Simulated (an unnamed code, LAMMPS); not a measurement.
# Gaps and forces of liquid Al2O3 at 2400 K (210 atoms) up the ladder of functionals, part 5 of 5

Aim: see how levels and forces of liquid Al2O3 at 2400 K (210 atoms) change from semilocal to hybrid functionals, and at what cost.

unnamed code; Kohn-Sham DFT, PBE, PAW (set soft_2), plane waves.

The cell: 84 Al and 126 O. The starting topology of bonds comes from the classical model. Only the Γ point is sampled, in a cell whose shortest periodic width is 13 Å.

So far, spacing of highest filled and lowest empty level: step 14 (the reference in detail) 1.27.

## (15) Structure statistics

Bonds and neighbours are counted at the geometry of the runs.

Density 2.92 g/cm³, 11.59 Å³ an atom.

Pair distribution functions g(r), in bins of 0.2 Å:

```
r (Å)  total   O-O  O-Al  Al-Al
 1.40   0.02  0.00  0.04   0.00
 1.60   1.29  0.00  2.70   0.00
 1.80   2.02  0.00  4.19   0.00
 2.00   0.82  0.00  1.70   0.00
 2.20   0.35  0.00  0.73   0.00
 2.40   0.42  0.70  0.31   0.14
 2.60   0.98  1.91  0.42   0.52
 2.80   1.33  2.46  0.41   1.54
 3.00   1.33  2.00  0.57   2.10
 3.20   1.02  1.29  0.59   1.72
 3.40   0.99  0.96  0.81   1.62
 3.60   0.95  0.73  1.04   1.20
 3.80   1.00  0.62  1.34   0.87
 4.00   1.04  0.60  1.50   0.60
 4.20   0.99  0.50  1.40   0.86
 4.40   1.04  0.84  1.27   0.77
 4.60   1.01  0.89  1.11   0.97
 4.80   0.99  1.19  0.90   0.81
 5.00   1.00  1.20  0.85   1.01
 5.20   0.98  1.23  0.80   0.95
 5.40   1.00  1.27  0.73   1.18
 5.60   0.98  1.19  0.81   1.05
 5.80   0.94  1.07  0.79   1.07
 6.00   0.98  0.82  1.04   1.20
 6.20   1.03  0.94  1.09   1.05
 6.40   1.00  0.79  1.21   0.85
 6.60   0.98  0.78  1.17   0.84
```

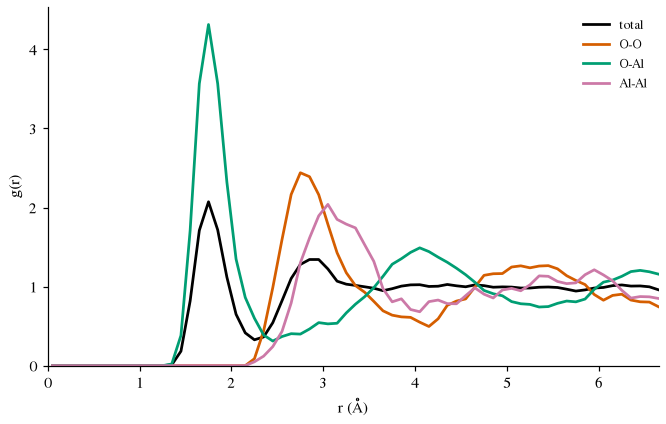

Pair distribution functions, lightly smoothed.

Bonds by pair of elements; cutoffs follow the first minimum of g(r), held within bounds set by covalent radii, and pairs that aren't listed don't count as bonded:

```
pair A-B  cutoff (Å)  bonds  mean length (Å)  spread (Å)  shortest (Å)  B about A  A about B
    O-Al        2.43    351             1.86       0.202          1.49       2.79       4.18
```

How many atoms have how many bonded neighbours:

```
element  mean   2   3   4   5  6
     Al  4.18   0   7  58  16  3
      O  2.79  33  87   6   0  0
```

Oxygen atoms by the number of network formers (Si, P, Ge, B, Al, As, Ga) bound to them:

```
network formers bound to O  O atoms  per cent
                         0        0         0
                         1        0         0
                         2       33      26.2
                         3       87        69
                         4        6       4.8
```

Network units: each former by its oxygen neighbours and how many of them bridge to another former:

```
former  O neighbours  bridging O  atoms
    Al             3           3      7
    Al             4           4     58
    Al             5           5     16
    Al             6           6      3
```

Rings of the network by King's shortest-path rule, up to 12 atoms, one path for each pair of neighbours; H, halogens, alkali and alkaline-earth atoms are left out, and the last column divides by all other atoms, bonded or not:

```
ring size (atoms)  rings  per network atom
                4     35             0.167
                6     72             0.343
                8    132             0.629
               10     78             0.371
               12     25             0.119
```

First main peaks of g(r), for some of the pairs, lie near 2.8 Å (O-O), 1.7 Å (O-Al) and 3.1 Å (Al-Al). By these cutoffs 69 % of Al atoms have 4 and 69 % of O atoms have 3 bonded neighbours. 26 % of the oxygens bridge two formers (Al) and 0 % are non-bridging; 69 % join three; 5 % join four. The commonest Al unit has 4 oxygens, 4 of them shared with other formers (58 of 84 atoms). Rings of 8 atoms are the most common (39 % of those counted); sizes run from 4 to 12, where the search stops.

A closer look about O151, picked at random: 16 atoms, nearest first, numbered in the order of the input, with positions taken from that point.

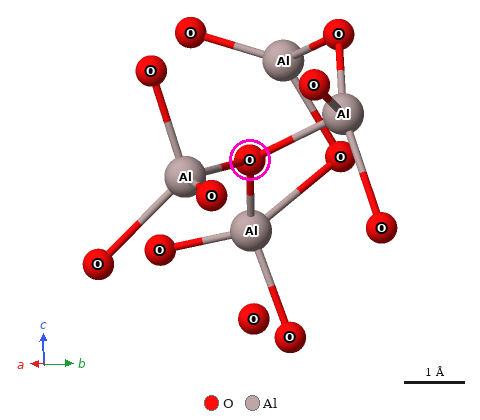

The atoms of the table, within 3.4 Å (arrows a, b, c point along x, y, z); some may hide others; the central atom is ringed.

```
atom      x      y      z  distance (Å)  bonds  Löwdin charge (e)     Fx     Fy  Fz (eV/Å)
O151   0.00   0.00   0.00          0.00      3              -0.83   9.11   3.10       6.65
 Al1  -0.91  -0.34  -1.18          1.53      4               1.35  -8.27   3.25      -7.11
Al59   0.26   1.78   0.73          1.95      5               1.34   0.69  -0.14      -1.07
Al79   1.90  -0.48  -0.28          1.98      4               1.35  -1.37  -2.50      -1.44
Al49  -1.77   0.00   1.69          2.45      3               1.34  -2.11   2.15      -3.21
O200  -2.34   0.79   0.05          2.47      2              -0.78   0.66  -2.82       0.56
O145  -0.68  -1.89  -1.46          2.48      2              -0.85   1.13  -6.02      -0.43
O137  -0.80   1.36   2.09          2.62      3              -0.86   1.81  -0.42       0.67
O123   2.38  -0.87   1.51          2.95      3              -0.84  -2.01  -1.00      -1.87
O177   0.75   2.61  -1.22          2.97      4              -0.82   4.05  -2.35       6.59
O139   2.01   1.92   1.21          3.03      3              -0.81   0.00   0.14      -1.88
O179  -1.51  -1.55   2.21          3.09      2              -0.87  -2.00   4.87      -0.98
O210  -1.02   0.28  -3.00          3.18      3              -0.79   0.09  -1.20      -0.23
 O89   1.68   0.61  -2.71          3.25      2              -0.83   0.45  -0.02       1.66
O182   3.24   0.47  -0.63          3.33      3              -0.86  -1.09   1.26      -0.36
O181   2.09  -2.00  -1.72          3.37      3              -0.84  -0.43   1.79       5.93
```

The column of bonds counts only the pairs O-Al within 2.43 Å; other neighbours, such as metal atoms beside each other in a compound, aren't counted, and periodic images can show an atom twice.

## (16) Summary of results

```json
{
 "free energy per atom": "-556.3368 eV/atom",
 "pressure": "6.255 GPa",
 "r.m.s. force component": "2.549 eV/Å",
 "gap (highest filled to lowest empty level)": "1.266 eV",
 "wall time of the 10 DFT runs": "6 min"
}
```

In words: In order of size, the gap is 1.22 eV (LDA), 1.23 eV (PBEsol), 1.27 eV (PBE), 1.69 eV (r2SCAN), 2.54 eV (HSE06), 2.95 eV (B3LYP) and 3.28 eV (PBE0). Among the changes of functional, dispersion, potentials or spin set against this reference that can be judged, functional B3LYP moves the forces most, by 198 meV/Å r.m.s. (7.7 %). Left aside here: functional HSE06, support functions (168 meV/Å) and functional PBE0, support functions (171 meV/Å). The gap changes by +1.28 eV with HSE06.

The highest filled and lowest empty levels lie 1.27 eV apart (at Γ alone), but 2 levels are partly filled, by over 2 %, under the smearing. With the cutoffs above, 69 % of Al atoms have 4 and 69 % of O atoms have 3 bonded neighbours. 26 % of the oxygens bridge two formers (Al) and 0 % are non-bridging; 69 % join three; 5 % join four.

What to keep in mind: The force components of 2.5 eV/Å r.m.s. reflect the temperature of the frame as well as the gap between the generating potential and DFT. The stress is far from hydrostatic: its diagonal is 9.1, 5.3, 4.5 GPa, compression counted positive. The pressure of 6.3 GPa is that of one thermal frame, in which the classical model's bond lengths enter as well as the volume, without the kinetic term.

Wall times in the study that this comes from, which may hold more runs than are used here (Al2O3, 210 atoms), on shared hosts:

| program | run | level | k-mesh | cutoff | hardware | wall time |
| --- | --- | --- | --- | --- | --- | --- |
| unnamed code | SCF and DOS | PBE | 1×1×1 | 420 eV | 1 × NVIDIA H100 80GB HBM3 with 10 threads of AMD EPYC 7R13 (Zen 3) | 4.1 s |
| unnamed code | SCF and DOS | HSE06 | 1×1×1 | 420 eV | 1 × NVIDIA H100 80GB HBM3 with 10 threads of AMD EPYC 7R13 (Zen 3) | 66 s |
| unnamed code | SCF and DOS | r2SCAN | 1×1×1 | 500 eV | 1 × NVIDIA H100 80GB HBM3 with 10 threads of AMD EPYC 7R13 (Zen 3) | 6.2 s |
| unnamed code | SCF and DOS | LDA | 1×1×1 | 420 eV | 1 × NVIDIA H100 80GB HBM3 with 10 threads of AMD EPYC 7R13 (Zen 3) | 4.1 s |
| unnamed code | SCF and DOS | HSE06, medium-accuracy support functions | 1×1×1 | 464 eV | 1 × NVIDIA H100 80GB HBM3 with 10 threads of AMD EPYC 7R13 (Zen 3) | 22 s |
| unnamed code | SCF and DOS | PBE0 | 1×1×1 | 420 eV | 1 × NVIDIA H100 80GB HBM3 with 10 threads of AMD EPYC 7R13 (Zen 3) | 69 s |
| unnamed code | SCF and DOS | PBEsol | 1×1×1 | 420 eV | 1 × NVIDIA H100 80GB HBM3 with 10 threads of AMD EPYC 7R13 (Zen 3) | 3.4 s |
| unnamed code | SCF and DOS | B3LYP | 1×1×1 | 420 eV | 1 × NVIDIA H100 80GB HBM3 with 10 threads of AMD EPYC 7R13 (Zen 3) | 65 s |
| unnamed code | SCF and DOS | PBE0, medium-accuracy support functions | 1×1×1 | 464 eV | 1 × NVIDIA H100 80GB HBM3 with 10 threads of AMD EPYC 7R13 (Zen 3) | 1.9 min |
| unnamed code | SCF (altered settings) | PBE, medium-accuracy support functions | 1×1×1 | 464 eV | 1 × NVIDIA H100 80GB HBM3 with 10 threads of AMD EPYC 7R13 (Zen 3) | 4.5 s |

[Logs are printed without paths, hosts, clocks, repeated set-up lines and the standing remarks that a program may print on its own settings, such as how far it seeks lower states.]

[Hosts, paths, dates, database ids (printed as entryN), source tags and the programs' standing remarks are cut or masked in the printed files.]
